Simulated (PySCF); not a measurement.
## Electronic structure of Ag3Cl3 in real space

Input

```
{"job": {"kind": "hnmr", "xc": "PBE", "basis": {"default": "pcJ-1", "Ag": "dyall-v2z"}, "rel": "nr"}, "charge": 0, "multiplicity": 1}
Ag     1.141180    -1.207870     0.332590
Cl    -0.495590    -2.551150    -0.704520
Ag    -1.453240    -0.397930    -0.776140
Cl    -1.812910     1.918990    -0.528660
Ag     0.311910     1.606050     0.443410
Cl     2.308660     0.631910     1.233320
```

Command:

```sh
OMP_NUM_THREADS=1 python heavy_run.py task.json out
```

Geometry: GFN2-xTB.

All numbers below come from PBE/pcJ-1 Ag:dyall-v2z, SCF density, gas phase, non-relativistic (PySCF).

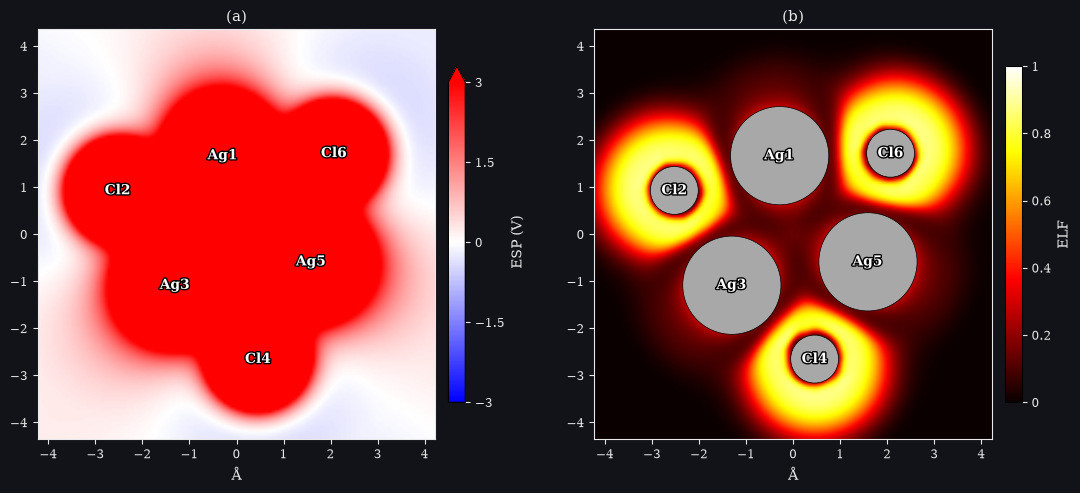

Figure 1. (a) molecular electrostatic potential; (b) electron localisation function on the molecular plane. Grey discs cover the atomic cores in the ELF map.

> What does the map show?

Atoms in the plane: Ag and Cl. Ag–Cl (2.36 Å): the ELF peaks at about 0.85 in the valence shell of Cl, 0.8 Å from its nucleus, and is about 0.25 at the midpoint. Outside the dense part of the molecule the potential is most negative (−0.4 V) near Cl2, Cl4 and Cl6.

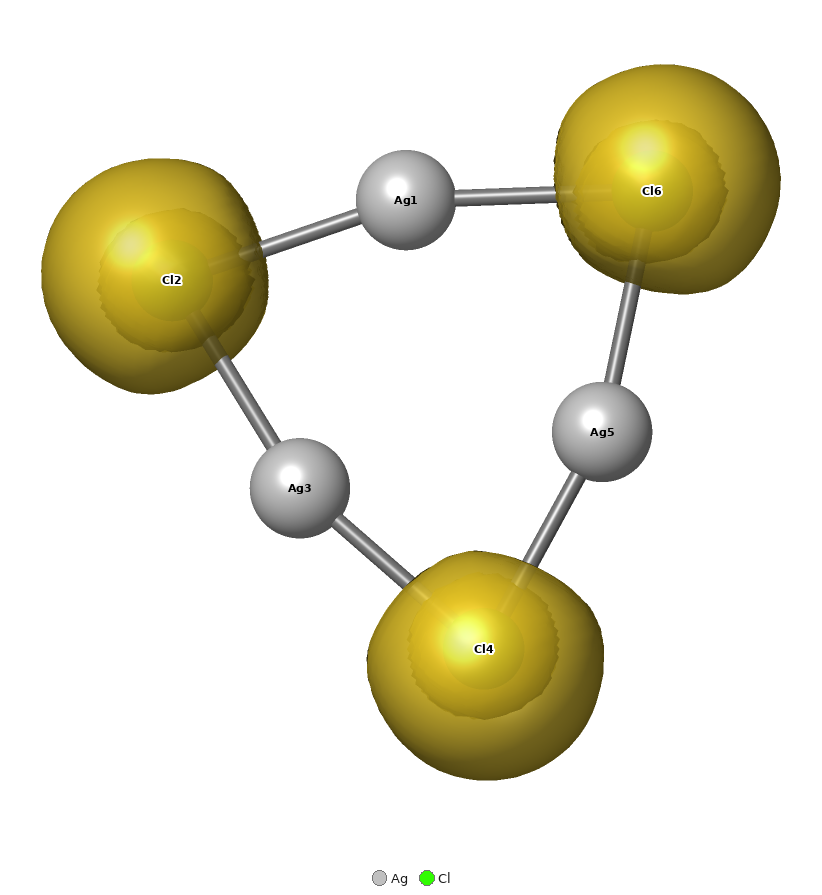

Figure 2. Isosurface of the electron localisation function at 0.75 (yellow), seen across its widest extent. Core shells and regions of very low density are left out.

> Identify the bonds, lone pairs and shells in this picture.

The ELF exceeds this value in three regions wrapped around Cl (the valence shell of each).

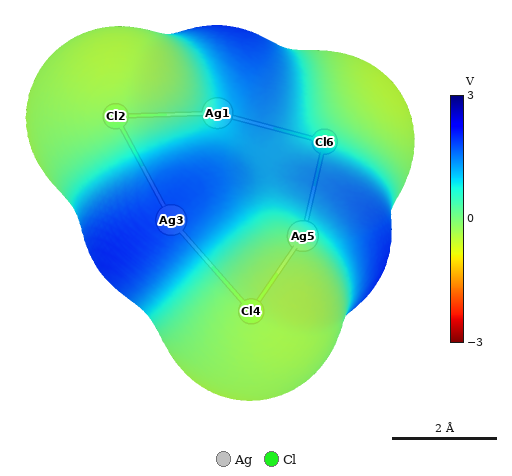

Figure 3. The molecular electrostatic potential painted on the density surface at 0.004 e/bohr³, seen at a tilt; the colour scale runs from red (negative) to blue (positive).

> Where is the surface potential most negative and most positive?

The most negative region (about −0.5 V, or −12 kcal/mol for a unit charge) lies over Cl2, Cl4 and Cl6, the most positive (about +2.0 V, or +46 kcal/mol for a unit charge) over Ag1, Ag3 and Ag5.

Time and hardware: the PBE/pcJ-1 Ag:dyall-v2z NMR shielding run behind this (6 atoms in its input) needed 63 s (wall time) on one thread of Arm Neoverse V2, with a peak memory of 1.9 GiB. The host was shared with other jobs.
